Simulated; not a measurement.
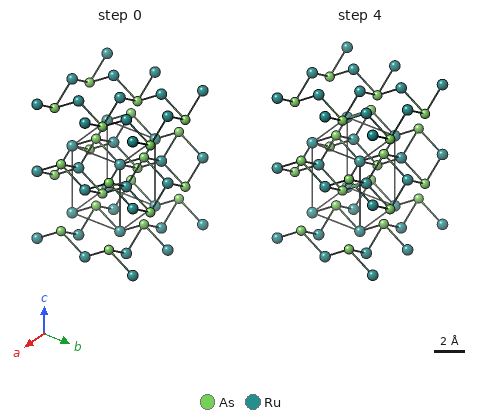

The structure of crystalline AsRu (built on the litharge_129 type) before (left) and after (right) a relaxation, at one scale.

A ball-and-stick model of the cell of the calculation, repeated 2 × 2 × 2 with one cell outlined, seen from a free direction.

Case: litharge type (P4/nmm, No. 129).

Computed with DFT PBE, scalar-relativistic, plane waves, PAW. Settings: plane-wave cutoff 420 eV; k-point mesh 12 × 12 × 10; occupations gaussian; smearing width 0.1 eV; no spin polarisation; cell and atoms relaxed; force threshold 0.01 eV/Å; at most 80 steps.

Q: Summarise the run.

A: After 3 accepted moves (4 points after the start) the energy has fallen by 1.4 meV per atom. The largest force component goes from 0.03 to 0.00038 eV/Å. The pressure goes from 0.26 to −0.01 GPa. At 1 point the geometry stayed and the basis and grid were re-selected for the new cell (energy shift of 0.2 meV per atom at most each time). The largest moves relative to the cell, 0.042 Å, are those of As atoms. Ru stays in place. The volume changes by +3.8 %, with a = b 4.045 → 4.031 Å (−0.4 %), c 5.399 → 5.643 Å (+4.5 %). Some distances before and after: Ru–Ru 2.860 → 2.850 Å, As–Ru 2.417 → 2.421 Å. The space group stays P4/nmm (No. 129). The run took 81 s on 1 thread of Intel(R) Xeon(R) 6975P-C (Granite Rapids) (shared host), peak memory 0.72 GiB.
